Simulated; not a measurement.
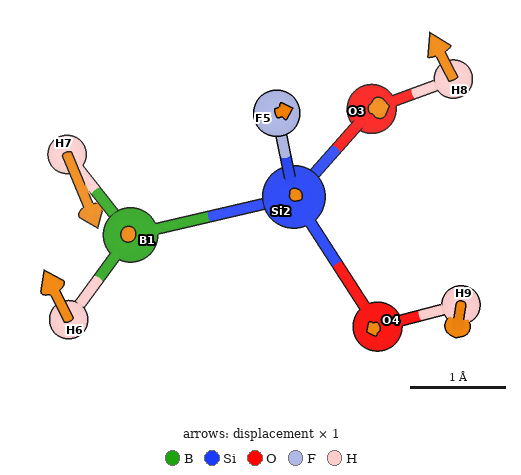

This is a relaxation of BSiH4O2F (coarse preliminary run). The starting structure is drawn; orange arrows show the displacements, at their true length. The two geometries are superimposed by the best rigid fit.

Style: ball-and-stick. Shown at a tilt.

The start comes from a force field.

All numbers below come from RKS PBE-D4/def2-SVP.

Input file:
```yaml
crystal:
  periodic: [false, false, false]
  atoms:
    - {symbol: B, position_ang: [-0.552800, 0.202800, -1.572300]}
    - {symbol: Si, position_ang: [0.120800, 0.050700, 0.202700]}
    - {symbol: O, position_ang: [1.046600, -1.369500, 0.264000]}
    - {symbol: O, position_ang: [-1.090400, -0.046000, 1.328200]}
    - {symbol: F, position_ang: [1.082800, 1.387500, 0.549100]}
    - {symbol: H, position_ang: [-1.468900, 1.049700, -1.741100]}
    - {symbol: H, position_ang: [0.163000, 0.095900, -2.489600]}
    - {symbol: H, position_ang: [1.505000, -1.349400, 1.182700]}
    - {symbol: H, position_ang: [-0.717600, -0.067900, 2.259200]}
basis:
  gaussian: {orbitals: def2-SVP}
hamiltonian: {xc: pbe, dispersion: d4}
relax: {f_tol: 0.03, max_steps: 200}
```

Command:
```bash
dft run in.yaml --threads 2 --pin off --events-out ev --progress --plain --max-ram 4352MiB
```

What happened in the run?

Answer. Over 27 accepted moves (30 points after the start) the energy falls by 0.566 eV. Largest force component: 2.6 eV/Å at the start, 0.028 eV/Å at the end. The line search rejected the trial steps at points 15, 17, 25 of the run, counted from 0. The forces were under the threshold at step 8 (counted from 0), but the run went on from there. The atom that moves furthest after the best rigid fit is H7 (1.03 Å). By element the largest moves are H 1.03 Å, O 0.30 Å, F 0.20 Å, B 0.17 Å, Si 0.14 Å. Near-neighbour distances that change, for instance: B1–Si2 1.905 → 2.001 Å, O3–H8 1.027 → 0.973 Å, B1–H7 1.168 → 1.214 Å, B1–H6 1.259 → 1.214 Å. Among the angles between lasting bonds that change: Si2–O3–H8 105.0° → 114.6°, B1–Si2–O3 107.1° → 115.8°, B1–Si2–O4 112.3° → 104.1°. Among other motions, groups turn about Si2–O3 by about 45°, Si2–O4 by about 45°. Cost: 49 s on 2 threads of Arm Neoverse V2, on a shared host.
